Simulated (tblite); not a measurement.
## C5H12F2N2Si: geometry relaxation

C5H12F2N2Si, computed with GFN2-xTB geometry optimisation, gas phase (tblite 0.8.0).

It belongs to a series of runs on one base structure; here: H on C replaced by CHF2.

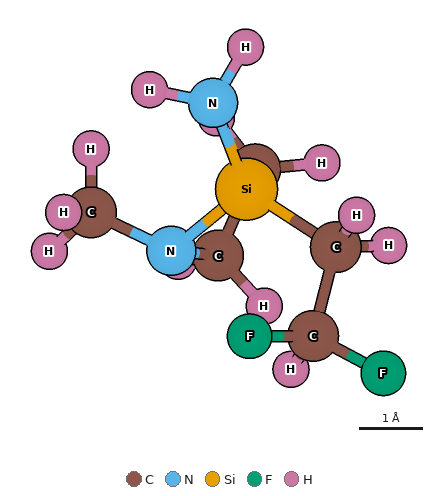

*The input geometry (ball-and-stick view, seen at a tilt).*

Bond lengths as drawn: C–C 1.52 Å, C–F 1.36 to 1.39 Å, C–H 1.09 to 1.13 Å, C–N 1.43 to 1.47 Å, C–Si 1.86 to 1.87 Å, H–N 1.04 to 1.05 Å and N–Si 1.75 to 1.76 Å.

### Input
```
{"job": {"kind": "relax", "xc": "GFN2-xTB", "basis": "xTB"}, "charge": 0, "multiplicity": 1}
C     -2.021200     1.129000     0.144200
N     -0.863700     0.450800     0.627800
C     -1.086500    -0.910000     1.128500
C     -0.900300    -1.491100    -0.263700
Si     0.237900    -0.055700    -0.636300
N      0.059900     0.640900    -2.248100
C      2.002300    -0.303400    -0.108800
C      2.379100     0.548500     1.087400
F      2.229100     1.893400     0.791800
F      3.668300     0.256200     1.415900
H     -2.567700     0.598200    -0.647600
H     -2.746900     1.275700     0.996200
H     -1.701600     2.129600    -0.208800
H     -2.088900    -1.069100     1.571900
H     -0.268400    -1.165600     1.817400
H     -1.802600    -1.502400    -0.873600
H     -0.341500    -2.454900    -0.295100
H      0.054300    -0.073800    -3.022600
H     -0.784600     1.235900    -2.372300
H      2.676000    -0.019200    -0.934600
H      2.164200    -1.376400     0.090100
H      1.692100     0.282700     1.939500
```

The first line tells a small driver script what to run in tblite; the rest is the geometry in Å.

Machine: 1 CPU thread, shared host.

Command:
```bash
OMP_NUM_THREADS=1 python <driver script> task.json out
```

### Log
```
step      E/eV     max force
  0    -920.51969    3.524
  1    -920.92147    1.352
  2    -921.06267    1.133
  3    -921.14437    0.702
  4    -921.19120    0.541
  5    -921.21902    0.375
  6    -921.25046    0.439
  7    -921.27982    0.487
  8    -921.30054    0.363
  9    -921.31443    0.288
 10    -921.33017    0.318
 11    -921.35148    0.389
 12    -921.37470    0.395
 13    -921.39487    0.351
 14    -921.41302    0.253
 15    -921.43104    0.310
 16    -921.44808    0.277
 17    -921.46084    0.207
 18    -921.46931    0.215
 19    -921.47803    0.245
 20    -921.49099    0.362
 21    -921.50856    0.434
 22    -921.52754    0.374
 23    -921.53904    0.731
 24    -921.55807    0.309
 25    -921.57218    0.269
 26    -921.60776    0.426
 27    -921.62147    0.386
 28    -921.64460    0.276
 29    -921.66563    0.357
 30    -921.69834    0.480
 31    -921.72332    0.617
 32    -921.70497    1.390
 33    -921.75937    0.337
 34    -921.77101    0.241
 35    -921.79633    0.408
 36    -921.80700    0.422
 37    -921.82648    0.276
 38    -921.83531    0.223
 39    -921.84446    0.204
 40    -921.85283    0.346
 41    -921.84462    0.671
 42    -921.86649    0.306
 43    -921.87266    0.220
 44    -921.89103    0.180
 45    -921.89653    0.334
 46    -921.90698    0.298
 47    -921.91203    0.200
 48    -921.91735    0.143
 49    -921.92133    0.166
 50    -921.92561    0.153
 51    -921.93064    0.228
 52    -921.93605    0.149
 53    -921.94128    0.261
 54    -921.94638    0.181
 55    -921.95278    0.169
 56    -921.95721    0.151
 57    -921.96260    0.156
 58    -921.96685    0.152
 59    -921.97125    0.132
 60    -921.97571    0.132
 61    -921.97992    0.155
 62    -921.98312    0.131
 63    -921.98570    0.092
 64    -921.98803    0.108
 65    -921.99006    0.111
 66    -921.99167    0.076
 67    -921.99317    0.087
 68    -921.99518    0.085
 69    -921.99820    0.115
 70    -922.00170    0.122
 71    -922.00448    0.117
 72    -922.00642    0.108
 73    -922.00834    0.100
 74    -922.01076    0.135
 75    -922.01362    0.126
 76    -922.01595    0.110
 77    -922.01779    0.106
 78    -922.01947    0.093
 79    -922.02105    0.097
 80    -922.02219    0.078
 81    -922.02288    0.061
 82    -922.02329    0.038
 83    -922.02371    0.050
 84    -922.02422    0.064
 85    -922.02481    0.061
 86    -922.02531    0.047
 87    -922.02574    0.044
 88    -922.02619    0.049
 89    -922.02671    0.053
 90    -922.02726    0.046
 91    -922.02780    0.051
 92    -922.02841    0.055
 93    -922.02916    0.064
 94    -922.03001    0.068
 95    -922.03074    0.051
 96    -922.03130    0.057
 97    -922.03175    0.051
 98    -922.03222    0.046
 99    -922.03271    0.043
100    -922.03322    0.038
101    -922.03362    0.034
102    -922.03392    0.032
103    -922.03415    0.033
104    -922.03438    0.036
105    -922.03464    0.036
106    -922.03499    0.037
107    -922.03538    0.038
108    -922.03573    0.034
109    -922.03599    0.030
110    -922.03620    0.032
111    -922.03644    0.035
112    -922.03670    0.029
113    -922.03689    0.025
114    -922.03700    0.021
115    -922.03708    0.019
116    -922.03716    0.016
117    -922.03724    0.019
118    -922.03733    0.020
119    -922.03743    0.026
120    -922.03760    0.040
121    -922.03790    0.051
122    -922.03838    0.050
123    -922.03896    0.043
124    -922.03954    0.045
125    -922.04007    0.059
126    -922.04060    0.071
127    -922.04118    0.062
128    -922.04188    0.048
129    -922.04242    0.047
130    -922.04281    0.048
131    -922.04323    0.046
132    -922.04361    0.046
133    -922.04387    0.072
134    -922.04409    0.051
135    -922.04450    0.057
136    -922.04554    0.081
137    -922.04659    0.157
138    -922.04791    0.153
139    -922.04892    0.282
140    -922.05135    0.176
141    -922.05375    0.139
142    -922.05544    0.164
143    -922.05720    0.154
144    -922.05828    0.105
145    -922.05907    0.058
146    -922.05967    0.102
147    -922.06014    0.134
148    -922.06063    0.052
149    -922.06112    0.065
150    -922.06144    0.058
151    -922.06196    0.053
152    -922.06265    0.053
153    -922.06348    0.057
154    -922.06422    0.056
155    -922.06485    0.067
156    -922.06558    0.067
157    -922.06647    0.076
158    -922.06716    0.132
159    -922.06743    0.143
160    -922.06842    0.076
161    -922.06900    0.057
162    -922.06967    0.070
163    -922.07108    0.063
164    -922.07184    0.061
165    -922.07281    0.070
166    -922.07317    0.067
167    -922.07351    0.090
168    -922.07386    0.054
169    -922.07427    0.058
170    -922.07470    0.039
171    -922.07517    0.043
172    -922.07573    0.045
173    -922.07620    0.052
174    -922.07654    0.046
175    -922.07680    0.041
176    -922.07707    0.040
177    -922.07737    0.063
178    -922.07775    0.070
179    -922.07824    0.075
180    -922.07888    0.065
181    -922.07964    0.055
182    -922.08046    0.057
183    -922.08135    0.060
184    -922.08240    0.078
185    -922.08384    0.098
186    -922.08524    0.119
187    -922.08702    0.089
188    -922.08867    0.116
189    -922.09003    0.089
190    -922.09118    0.083
191    -922.09300    0.054
192    -922.09352    0.071
193    -922.09399    0.080
194    -922.09463    0.065
195    -922.09509    0.067
196    -922.09557    0.052
197    -922.09597    0.047
198    -922.09652    0.042
199    -922.09695    0.042
200    -922.09724    0.040
201    -922.09753    0.045
202    -922.09783    0.049
203    -922.09811    0.043
204    -922.09828    0.024
205    -922.09841    0.025
206    -922.09852    0.023
207    -922.09859    0.017
208    -922.09863    0.017
209    -922.09867    0.014
210    -922.09871    0.014
211    -922.09875    0.017
212    -922.09878    0.015
213    -922.09881    0.010
```

### Trajectory as extended XYZ (Å, eV, eV/Å), 5 of the 214 frames kept, from step=0 to step=213
```
22
Properties=species:S:1:pos:R:3:forces:R:3 step=0 energy=-920.51969
C    -2.0212    1.1290    0.1442   -0.9270   0.9960   1.0360
N    -0.8637    0.4508    0.6278    0.3320   2.2560   1.5400
C    -1.0865   -0.9100    1.1285   -0.8280  -0.0320  -0.9160
C    -0.9003   -1.4911   -0.2637    1.3670  -3.2370  -0.2680
Si    0.2379   -0.0557   -0.6363   -0.7720   0.7300  -1.7850
N     0.0599    0.6409   -2.2481   -0.7300  -0.5340  -0.5940
C     2.0023   -0.3034   -0.1088    0.9420   0.0380  -0.4550
C     2.3791    0.5485    1.0874   -0.8770  -0.5630  -0.1570
F     2.2291    1.8934    0.7918    0.5180  -1.1670   0.4430
F     3.6683    0.2562    1.4159   -0.2990   0.7210   0.2190
H    -2.5677    0.5982   -0.6476    0.0580   0.1030  -0.0310
H    -2.7469    1.2757    0.9962    0.5930  -0.0450  -0.6980
H    -1.7016    2.1296   -0.2088   -0.3030  -0.5680   0.0990
H    -2.0889   -1.0691    1.5719    0.6380   0.1790  -0.0650
H    -0.2684   -1.1656    1.8174   -0.4930  -0.0500  -0.1190
H    -1.8026   -1.5024   -0.8736    0.1750  -0.2850   0.3370
H    -0.3415   -2.4549   -0.2951   -1.1030  -0.0480   0.0130
H     0.0543   -0.0738   -3.0226    0.0760   1.1240   1.0870
H    -0.7846    1.2359   -2.3723    0.9820  -0.6240   0.1210
H     2.6760   -0.0192   -0.9346   -0.2410  -0.1790   0.2860
H     2.1642   -1.3764    0.0901    0.1270   0.6040   0.1700
H     1.6921    0.2827    1.9395    0.7640   0.5820  -0.2650
22
Properties=species:S:1:pos:R:3:forces:R:3 step=53 energy=-921.94128
C    -1.7472    1.4456    0.6334   -0.0210   0.1010   0.0660
N    -1.1768    0.2158    0.1849    0.0600  -0.1570   0.1120
C    -1.6358   -1.0602    0.7012    0.0050  -0.0890  -0.0250
C    -0.6653   -1.9477   -0.0840    0.1320   0.0460  -0.0680
Si    0.1219   -0.3321   -0.7923   -0.0050   0.0380   0.0840
N     0.0240    0.5033   -2.2862    0.1470  -0.1280   0.1740
C     1.9834   -0.2734   -0.3013   -0.1030  -0.0390  -0.0100
C     2.2028    0.6414    0.8739   -0.0020  -0.0130  -0.0640
F     2.0161    1.9332    0.5025   -0.0040   0.0660   0.1060
F     3.4815    0.5743    1.3486    0.0110   0.0280  -0.1110
H    -2.7996    1.5069    0.3384   -0.0440   0.0440  -0.0370
H    -1.7041    1.5348    1.7241    0.0530   0.0020   0.0540
H    -1.1978    2.2710    0.1902   -0.0220   0.0310  -0.0110
H    -2.6827   -1.2442    0.4490   -0.1070   0.0400  -0.0230
H    -1.5319   -1.1359    1.7887    0.0520  -0.0080   0.0170
H    -1.1692   -2.6254   -0.7616   -0.0270   0.0200  -0.0850
H    -0.0077   -2.5404    0.5468   -0.0660  -0.0040   0.0430
H     0.8288    0.6978   -2.8485    0.0920  -0.0220  -0.1510
H    -0.8360    0.6033   -2.7890   -0.1200  -0.0050  -0.0810
H     2.5911    0.0731   -1.1373    0.0130   0.0390   0.1330
H     2.3441   -1.2607   -0.0204    0.0050  -0.0030   0.0030
H     1.5500    0.4390    1.7380   -0.0460   0.0120  -0.1260
22
Properties=species:S:1:pos:R:3:forces:R:3 step=106 energy=-922.03499
C    -1.5395    1.4443    0.8521   -0.0050   0.0050   0.0150
N    -1.0465    0.2060    0.3230   -0.0270  -0.0060   0.0210
C    -1.7109   -1.0553    0.6100   -0.0260  -0.0100  -0.0030
C    -0.7848   -1.9541   -0.2163   -0.0180  -0.0270   0.0100
Si    0.1562   -0.3743   -0.7566   -0.0210  -0.0130  -0.0050
N     0.0776    0.1799   -2.3772   -0.0140   0.0160   0.0020
C     1.9895   -0.1727   -0.2600    0.0020   0.0110   0.0150
C     2.1143    0.8003    0.8776    0.0060   0.0190   0.0040
F     1.7028    2.0423    0.5101   -0.0060  -0.0170   0.0060
F     3.4120    0.9575    1.2659    0.0070  -0.0150   0.0050
H    -2.5747    1.6237    0.5387    0.0100  -0.0270  -0.0100
H    -1.5135    1.4366    1.9477   -0.0100   0.0010   0.0130
H    -0.9195    2.2591    0.4915    0.0300   0.0190  -0.0040
H    -2.7492   -1.0567    0.2569    0.0340   0.0100  -0.0040
H    -1.7151   -1.2824    1.6815    0.0160   0.0010  -0.0120
H    -1.3079   -2.4784   -1.0088    0.0210   0.0050   0.0040
H    -0.2579   -2.6890    0.3836   -0.0050   0.0110  -0.0060
H     0.8841    0.3330   -2.9542    0.0020   0.0110  -0.0250
H    -0.7808    0.1919   -2.8998    0.0190  -0.0090  -0.0130
H     2.5764    0.2084   -1.0926   -0.0140  -0.0050  -0.0050
H     2.4363   -1.1118    0.0558   -0.0140  -0.0090   0.0130
H     1.5406    0.5109    1.7702    0.0130   0.0280  -0.0210
22
Properties=species:S:1:pos:R:3:forces:R:3 step=160 energy=-922.06842
C    -1.4662    1.3675    1.0223   -0.0020  -0.0320  -0.0070
N    -0.9763    0.1358    0.4685   -0.0060   0.0320  -0.0170
C    -1.7735   -1.0794    0.5486   -0.0110  -0.0050   0.0080
C    -0.8607   -1.9677   -0.2994   -0.0020  -0.0120  -0.0090
Si    0.1643   -0.4130   -0.7058    0.0170  -0.0260   0.0040
N     0.1672   -0.0032   -2.3787   -0.0670  -0.0360   0.0060
C     1.9800   -0.2256   -0.1607   -0.0020  -0.0010   0.0030
C     2.1428    0.9882    0.7042   -0.0140   0.0110  -0.0110
F     1.8252    2.1235    0.0219   -0.0110   0.0100   0.0020
F     3.4344    1.1592    1.1016   -0.0070   0.0140  -0.0060
H    -2.3747    1.7072    0.5087    0.0120  -0.0020  -0.0030
H    -1.7090    1.2289    2.0795    0.0120   0.0210   0.0420
H    -0.7040    2.1370    0.9267   -0.0220   0.0140  -0.0160
H    -2.7670   -0.9418    0.1095   -0.0220  -0.0140  -0.0110
H    -1.8942   -1.4162    1.5811   -0.0110   0.0020   0.0420
H    -1.3681   -2.4339   -1.1343    0.0020  -0.0010  -0.0250
H    -0.3757   -2.7437    0.2807    0.0040  -0.0150  -0.0030
H     0.7388    0.7465   -2.7278    0.0480   0.0410  -0.0220
H    -0.6654   -0.1127   -2.9366    0.0400   0.0260   0.0220
H     2.6225   -0.1201   -1.0302    0.0270  -0.0050  -0.0140
H     2.3291   -1.0801    0.4103   -0.0140  -0.0470   0.0020
H     1.5201    0.9629    1.6091    0.0290   0.0250   0.0110
22
Properties=species:S:1:pos:R:3:forces:R:3 step=213 energy=-922.09881
C    -1.5646    1.2752    1.1292    0.0060  -0.0060  -0.0050
N    -1.0748    0.0955    0.4746    0.0020  -0.0030  -0.0010
C    -1.8347   -1.1456    0.5069    0.0020   0.0020   0.0010
C    -0.9017   -1.9701   -0.3834    0.0010   0.0020   0.0010
Si    0.1504   -0.4013   -0.6341    0.0070  -0.0020   0.0030
N     0.2815    0.1477   -2.2576   -0.0030   0.0010  -0.0060
C     1.9339   -0.3044    0.0333    0.0010   0.0010   0.0060
C     2.2517    1.1001    0.4508    0.0000   0.0040   0.0030
F     2.0550    1.9831   -0.5686    0.0050   0.0040  -0.0040
F     3.5622    1.2451    0.7936   -0.0070  -0.0030   0.0000
H    -2.5539    1.5540    0.7477   -0.0040  -0.0060  -0.0010
H    -1.6512    1.1127    2.2095    0.0060   0.0050   0.0020
H    -0.8809    2.1013    0.9476    0.0060   0.0050   0.0000
H    -2.8372   -1.0168    0.0838    0.0040  -0.0020   0.0000
H    -1.9353   -1.5323    1.5255   -0.0070  -0.0010  -0.0020
H    -1.3857   -2.3474   -1.2756    0.0000   0.0020   0.0000
H    -0.4454   -2.8050    0.1351   -0.0020   0.0010   0.0000
H     0.9601    0.8476   -2.5089   -0.0060  -0.0030   0.0000
H    -0.5181    0.1797   -2.8683   -0.0040   0.0050  -0.0010
H     2.6399   -0.6010   -0.7389   -0.0010  -0.0010  -0.0010
H     2.0854   -0.9492    0.8943    0.0030  -0.0040   0.0040
H     1.6530    1.4508    1.3026   -0.0090   0.0010   0.0010
```

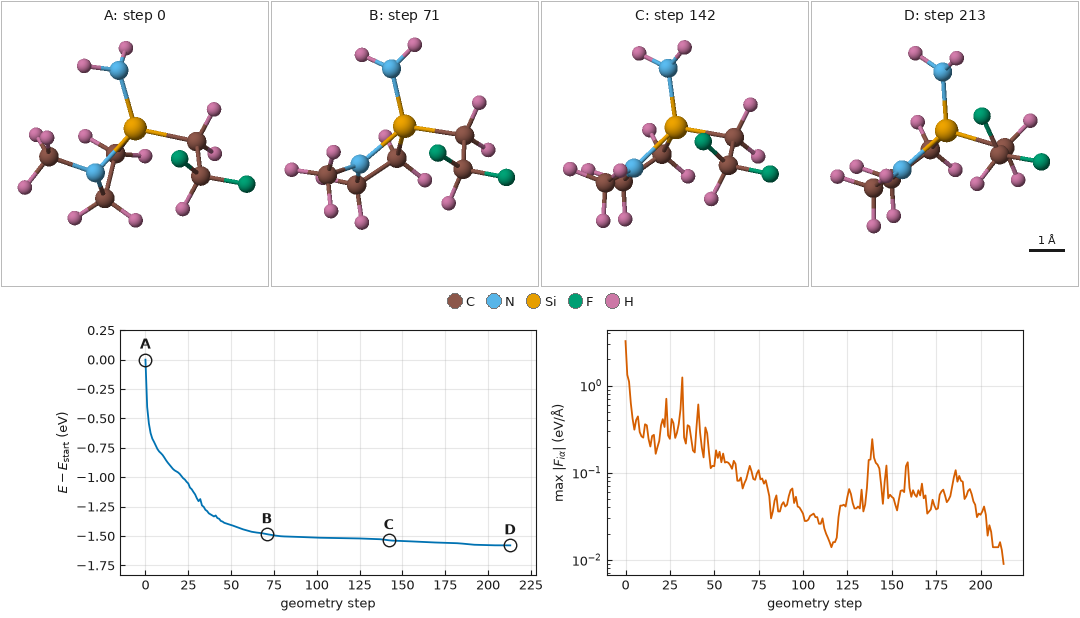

*Frames of the relaxation (ball-and-stick view, seen at a tilt) above the curves, on which the letters mark them (steps are counted from 0).*

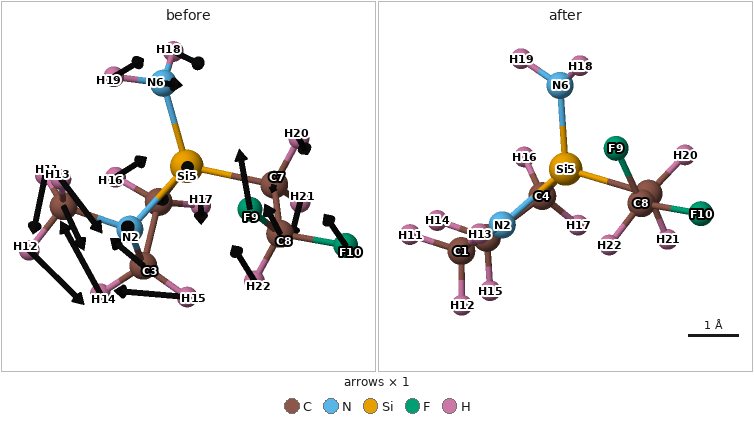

*Before (left) and after (right) the relaxation, at one scale (ball-and-stick view, seen at a tilt). The black arrows give the displacements, at true length.*

H15 moves most after the best rigid fit: 1.80 Å. By element the largest moves are H 1.80 Å, F 1.27 Å, C 1.09 Å, N 0.51 Å, Si 0.34 Å. Among the contacts that change: Si5–C7 1.858 → 1.907 Å, N6–H18 1.054 → 1.007 Å, Si5–N6 1.765 → 1.719 Å, C4–Si5 1.869 → 1.905 Å. Among the angles that change: C1–N2–Si5 113.8° → 140.5°, N6–Si5–C7 114.1° → 104.1°, Si5–C4–H17 110.7° → 117.7°. The energy falls by 1.579 eV in 213 geometry steps. The largest force component goes from 3.2 to 0.009 eV/Å. (Atoms are counted from 1 in the order of the input.)

### Results in brief

| quantity | value |
| --- | --- |
| outcome | converged |
| total energy | −922.0988 eV |
| wall time | 3.4 s |
| peak memory | 0.18 GiB |

Hardware: one thread of Arm Neoverse N1. The machine was shared with other jobs.
